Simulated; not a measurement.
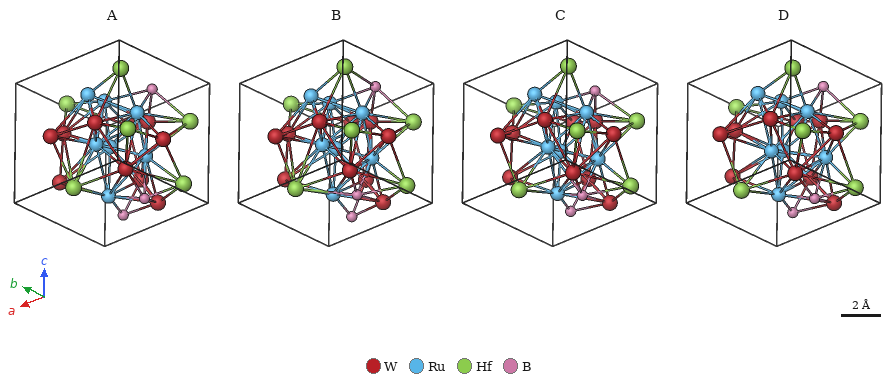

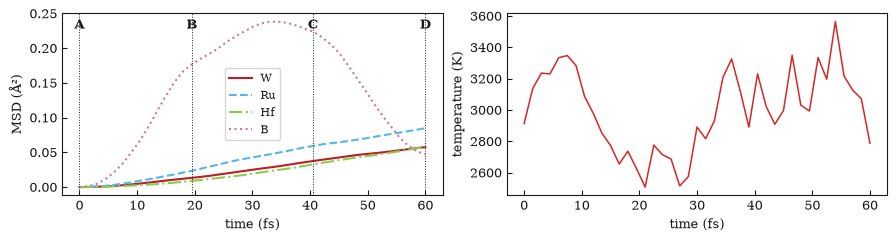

First-principles dynamics of an amorphous cell of composition Hf₆B₃Ru₇W₈ (24 atoms in the cell), 60 fs long. It starts from the last geometry of an earlier run, with fresh velocities. Frames (A at 0 fs, B at 19.5 fs, C at 40 fs, D at 60 fs) and the history of the run. Style: ball-and-stick. Shown: the simulation cell, from a free direction. Bonds to atoms that aren't drawn are left out.

All numbers below come from DFT PBE, scalar-relativistic, plane waves, PAW. Settings: plane-wave cutoff 420 eV; k-point mesh 1 × 1 × 1; Fermi-Dirac smearing 0.262 eV; volume 0.96 times that of the reference cell; set temperature 3040 K; time step 1.5 fs.

Input
```yaml
crystal:
  lattice:
    - [7.375004, -0.153022, -0.057313]
    - [-0.153022, 7.255085, -0.110727]
    - [-0.057313, -0.110727, 6.957742]
  atoms:
    - { symbol: W, position: [0.2885116012, 0.5857310035, 0.1795298635] }
    - { symbol: W, position: [0.8163238784, 0.6789627598, 0.6320499111] }
    - { symbol: W, position: [0.6585047616, 0.9957092215, 0.4357787877] }
    - { symbol: W, position: [0.3384138269, 0.8713565811, 0.47963501] }
    - { symbol: W, position: [0.4668144151, 0.0231966471, 0.1638717926] }
    - { symbol: W, position: [0.4217408835, 0.1958672271, 0.7607619796] }
    - { symbol: W, position: [0.0043876675, 0.4975148884, 0.3558086049] }
    - { symbol: W, position: [0.722918307, 0.0689519448, 0.8836180041] }
    - { symbol: Ru, position: [0.5876933062, 0.4887598575, 0.8877191401] }
    - { symbol: Ru, position: [0.7046222503, 0.2985574405, 0.2046711684] }
    - { symbol: Ru, position: [0.3363444236, 0.3137546092, 0.4017353843] }
    - { symbol: Ru, position: [0.5543073495, 0.6132629847, 0.4700772059] }
    - { symbol: Ru, position: [0.225521945, 0.5373224622, 0.642614202] }
    - { symbol: Ru, position: [0.671328069, 0.3266735961, 0.5945164122] }
    - { symbol: Ru, position: [0.4749152231, 0.801470639, 0.7878675896] }
    - { symbol: Hf, position: [0.0827907291, 0.1784345065, 0.1269689869] }
    - { symbol: Hf, position: [0.0236772259, 0.8657938496, 0.3167511284] }
    - { symbol: Hf, position: [0.1071642633, 0.8583313365, 0.8538016911] }
    - { symbol: Hf, position: [0.6738994403, 0.7198420507, 0.111174464] }
    - { symbol: Hf, position: [0.0170028065, 0.1895787669, 0.6217262773] }
    - { symbol: Hf, position: [0.9398191548, 0.5045066286, 0.9859933389] }
    - { symbol: B, position: [0.221419755, 0.3807303909, 0.8945942743] }
    - { symbol: B, position: [0.801855282, 0.0251548968, 0.1809994566] }
    - { symbol: B, position: [0.3614893452, 0.2917093431, 0.0641455417] }
  symmetry: { detect: false }
basis:
  ecutwfc: 420
  xc_grid: 1
kpoints:
  mp_grid: { grid: [1, 1, 1], shift: [0.25, 0.25, 0.25] }
hamiltonian:
  xc: pbe
scf:
  occupations: { method: fermi_dirac, width: 0.262 }
  lower_state_search: "off"
  convergence: { dr2_threshold: 1.0e-05 }
output:
  forces: true
  stress: true
md:
  timestep: 1.5
  n_steps: 40
  ensemble: nvt_langevin
  friction: 0.03
  temperature: 3040.0
  initial_velocities: maxwell_boltzmann
  seed: 55489
```

Run as
```bash
dft run input.yaml --threads 2 --pin off --max-ram 5120MiB --backend cpu --events-out ev --progress --plain --runs-dir out
```

Describe the run.

The mean temperature in the second half is 3096 K (standard deviation 195 K). The potential energy still changes at the end, so equilibrium isn't shown. The potential energy in the second half lies on average 31.8 meV per atom below the first frame. The mean pressure there is 16.8 GPa. In the second half of the run the atoms are, in the root-mean-square, this far from where they began (common drift taken out): B 0.41 Å, Ru 0.25 Å, W 0.20 Å, Hf 0.20 Å. The run lasts only 60 fs, too short to tell vibration from diffusion.

Limits of the set-up: the periodic images lie only 7.0 Å apart, so the values are limited by the cell's size.

Run time: the PBE dynamics run behind this (24 atoms in its input) took 3.7 min of wall time on 2 threads of Arm Neoverse V2, with a peak memory of 0.84 GiB. The host was shared, so the time is rough. The program was a development build.
